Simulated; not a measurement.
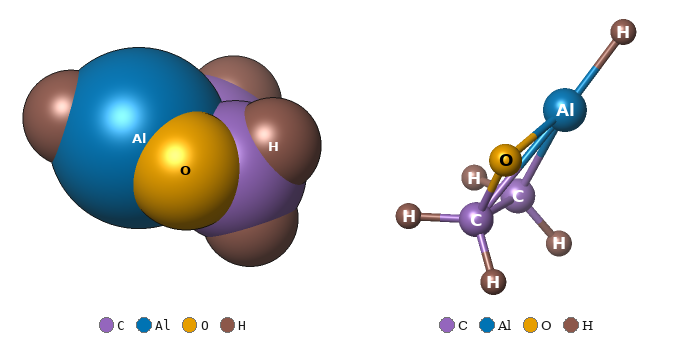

Two views of one molecule.

Count the atoms of each element.

C2H5AlO, 9 atoms: 2 carbon, 5 hydrogen, 1 aluminium and 1 oxygen.

How many sets of symmetry-equivalent atoms are there?

7: 1 C, 1 C, 1 Al, 1 O, 2 H, 2 H, 1 H.

More results for the same structure follow; atom numbers are the same in all pictures, views and colours differ. Computed geometry: PBE0-D4/def2-TZVP optimisation. No frequency run is at hand to confirm it as a minimum.

Charges

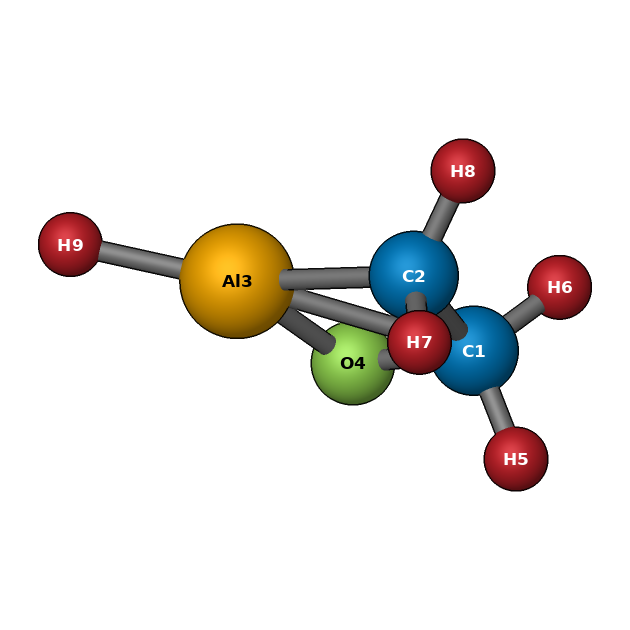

The questions are on Mulliken charges. No frequency run is at hand to confirm it as a minimum. Method: RKS PBE0-D4/def2-TZVP.

List the Mulliken charges.

```json
{"atom": "C1", "value (e)": "0.06"}
{"atom": "C2", "value (e)": "−0.49"}
{"atom": "Al3", "value (e)": "0.45"}
{"atom": "O4", "value (e)": "−0.41"}
{"atom": "H5", "value (e)": "0.10"}
{"atom": "H6", "value (e)": "0.10"}
{"atom": "H7", "value (e)": "0.13"}
{"atom": "H8", "value (e)": "0.13"}
{"atom": "H9", "value (e)": "−0.08"}
```

Dipole moment

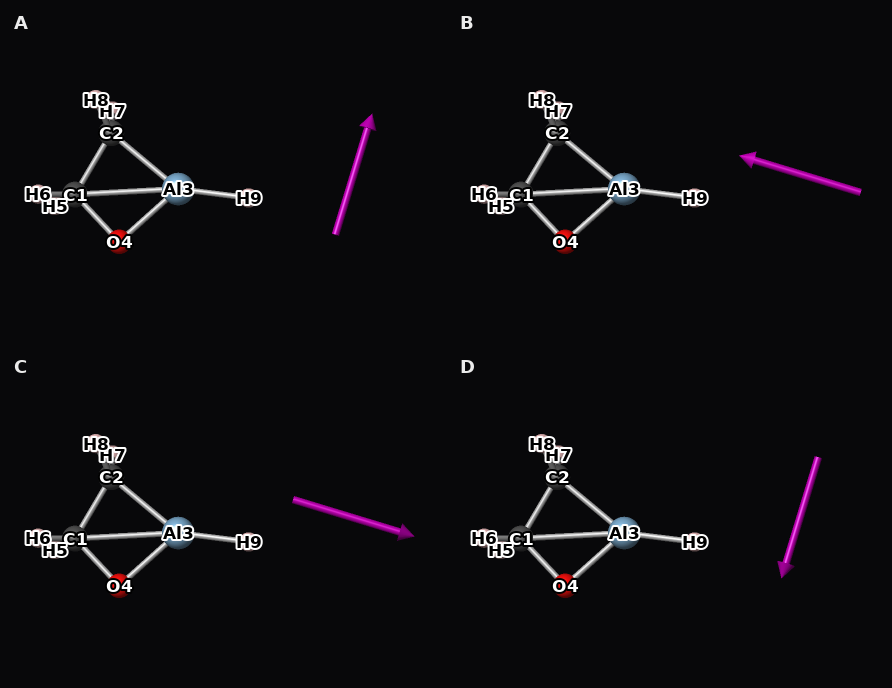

The same molecule four times, each with an arrow. No frequency run is at hand to confirm it as a minimum. Method: RKS PBE0-D4/def2-TZVP.

Which arrow points along the dipole moment, from the negative to the positive end?

A. The dipole moment is 1.79 D; it points from the side of O4 to the side of H7, H8 (the outermost atoms at the two ends).

Electronic properties

No frequency run is at hand to confirm it as a minimum. Level of theory: RKS PBE0-D4/def2-TZVPP.

Computed properties:

- HOMO energy (Kohn–Sham orbital): −7.58 eV
- LUMO energy (Kohn–Sham orbital): −0.83 eV
- HOMO–LUMO gap: 6.75 eV
- dispersion correction: −12.5 kJ/mol

Mulliken values depend strongly on the basis set and can even reverse the polarity of a bond.

Wall time of the runs with 9 atoms in the input: PBE0-D4/def2-TZVPP, 3.2 s; PBE0-D4/def2-TZVP relaxation, 24 s. They ran on 2 threads of Arm Neoverse V2. Launch command: `dft run in.yaml --threads 2 --pin off --events-out ev --progress --plain --max-ram 4352MiB`. Each time covers all that its run computed. The hosts were shared, so the times are rough. The program was a development build.
